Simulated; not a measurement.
# Calculations on CH₆BFO

**1. Relaxation**

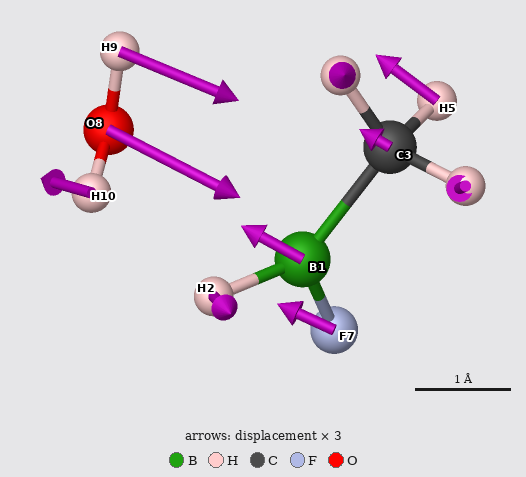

A relaxation of CH6BFO. The starting structure is drawn; purple arrows show the displacements, magnified 3 times. The two geometries are superimposed by the best rigid fit.

Style: ball-and-stick. Shown at a tilt.

The run was meant to prepare an end point of a later path (reaction) calculation, from a guessed geometry; whether the relaxed structure still is that end point isn't judged here.

Theory: RKS PBE0-D4/6-31G* in the program.

The input:
```yaml
crystal:
  periodic: [false, false, false]
  atoms:
    - { symbol: B, position_ang: [0.009362, -0.258307, -0.055812] }
    - { symbol: H, position_ang: [-0.094498, -0.521065, 1.109426] }
    - { symbol: C, position_ang: [1.385181, -0.09535, -0.781425] }
    - { symbol: H, position_ang: [1.713517, -1.08873, -1.123437] }
    - { symbol: H, position_ang: [1.311954, 0.538937, -1.670575] }
    - { symbol: H, position_ang: [2.179283, 0.284012, -0.129883] }
    - { symbol: F, position_ang: [-1.117685, -0.284189, -0.757783] }
    - { symbol: O, position_ang: [-0.10166, 2.042572, 1.158242] }
    - { symbol: H, position_ang: [0.836803, 2.272015, 1.192255] }
    - { symbol: H, position_ang: [-0.167658, 1.240605, 1.726192] }
basis:
  gaussian: { orbitals: "6-31G*" }
hamiltonian:
  xc: pbe0
  dispersion: d4
relax:
  f_tol: 0.03
  max_steps: 50
```

Run as
```bash
dft run input.yaml --threads 1 --pin off --max-ram 2048MiB --backend cpu --events-out ev --progress --plain --runs-dir out
```

What did the optimiser do to the structure, and how much energy did it gain?

The atom that moves furthest after the best rigid fit is O8 (0.54 Å). Largest moves by element: O 0.54 Å, H 0.45 Å, B 0.25 Å, F 0.22 Å, C 0.13 Å. Some distances before and after: B1–O8 2.604 → 1.843 Å, B1–F7 1.328 → 1.359 Å, B1–C3 1.564 → 1.590 Å, B1–H2 1.199 → 1.217 Å. Among the angles between lasting bonds that change: H2–B1–C3 123.4° → 119.0°, C3–B1–F7 120.2° → 117.1°, H9–O8–H10 103.8° → 106.3°. Over 8 geometry steps the energy falls by 0.241 eV. The largest force component goes from 0.85 to 0.027 eV/Å. The run took 29 s on 1 thread of Arm Neoverse V1, on a shared host, peak memory 0.16 GiB.

**2. Relaxation**

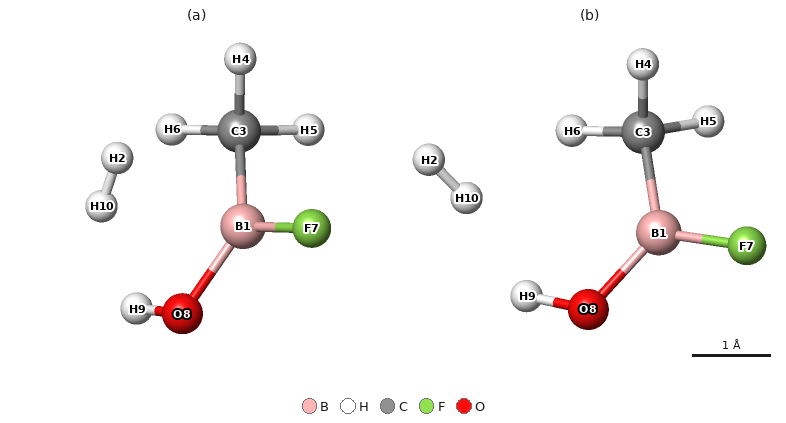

The structure of CH$_{6}$BFO before (left) and after (right) a relaxation, at one scale.

A ball-and-stick model, seen from a free direction.

The run was meant to prepare an end point of a later path (reaction) calculation, from a guessed geometry; whether the relaxed structure still is that end point isn't judged here.

Theory: RKS PBE0-D4/6-31G* in the program.

The input:
```yaml
crystal:
  periodic: [false, false, false]
  atoms:
    - { symbol: B, position_ang: [-0.000305, 0.640543, -0.248292] }
    - { symbol: H, position_ang: [0.034227, -0.586007, 1.814408] }
    - { symbol: C, position_ang: [1.391252, 0.100046, -0.739999] }
    - { symbol: H, position_ang: [1.461208, -0.980455, -0.570852] }
    - { symbol: H, position_ang: [1.490708, 0.247446, -1.823144] }
    - { symbol: H, position_ang: [2.253273, 0.574995, -0.259978] }
    - { symbol: F, position_ang: [-1.114892, 0.002028, -0.596305] }
    - { symbol: O, position_ang: [-0.190443, 1.793461, 0.489999] }
    - { symbol: H, position_ang: [0.650674, 2.22761, 0.672911] }
    - { symbol: H, position_ang: [-0.021102, 0.110832, 1.92845] }
basis:
  gaussian: { orbitals: "6-31G*" }
hamiltonian:
  xc: pbe0
  dispersion: d4
relax:
  f_tol: 0.03
  max_steps: 50
```

Run as
```bash
dft run input.yaml --threads 1 --pin off --max-ram 2048MiB --backend cpu --events-out ev --progress --plain --runs-dir out
```

Q: Summarise the run.

A: The largest move after the best rigid fit is that of H2, 1.09 Å. Largest moves by element: H 1.09 Å, F 0.78 Å, B 0.36 Å, O 0.19 Å, C 0.17 Å. Some distances before and after: H2–H10 0.708 → 0.744 Å, B1–O8 1.382 → 1.359 Å. Over 16 accepted moves (18 points after the start) the energy falls by 20.3 kJ/mol. Largest force component: 1.6 eV/Å at the start, 0.029 eV/Å at the end. The line search rejected the trial steps at points 9, 11 of the run, counted from 0. The run took 60 s on 1 thread of Arm Neoverse V1 (shared host), peak memory 0.16 GiB.

Limits of the set-up: the start holds two separate molecules, 2.2 Å apart at their closest, whose relative position is a soft coordinate.

**3. Path**

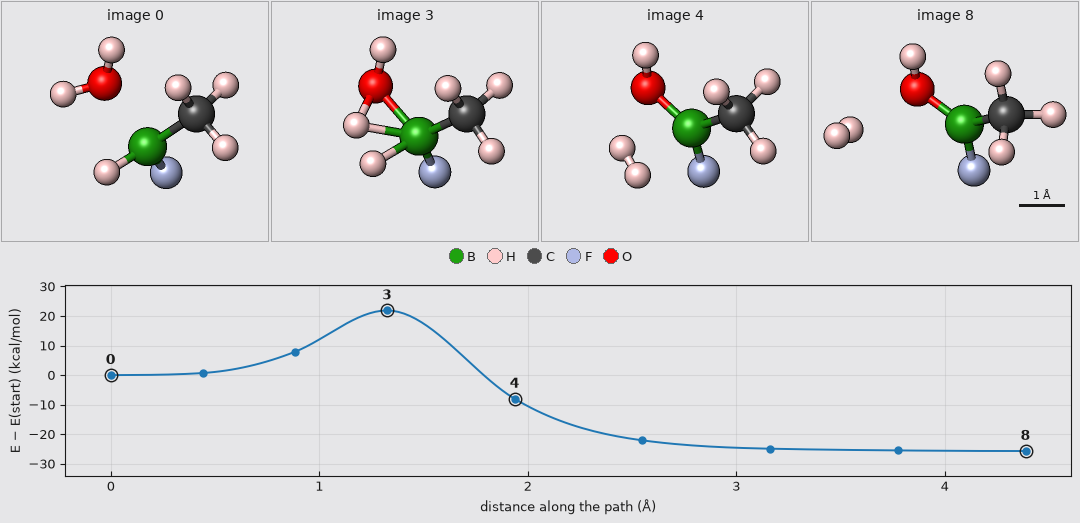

A nudged-elastic-band calculation for CH₆BFO. Images are numbered from 0 (start) to 8 (end). A ball-and-stick model, seen from a free direction.

These are results of an electronic-structure code, RKS PBE0-D4/6-31G*, not measurements. Run with 7 movable images; climbing image; force threshold 0.03 eV/Å; iteration limit 60; starting path through a guess of the saddle point.

**Describe the mechanism and the energy profile.**

Breaking: B–H (1.22 → 3.70 Å), H–O (0.97 → 2.66 Å). Forming: B–O (1.84 → 1.36 Å), H–H (2.30 → 0.74 Å). The energy climbs by 21.9 kcal/mol to image 3 and then falls by 47.6 kcal/mol, so the end point sits at −25.7 kcal/mol. The band converged in 20 iterations, with a climbing image at the top. At the top, the vibrational analysis gives one imaginary mode (1408i cm⁻¹), as a transition state must have.

The run took 6 min on 1 thread of Arm Neoverse V1, with other jobs on the host, peak memory 0.14 GiB.
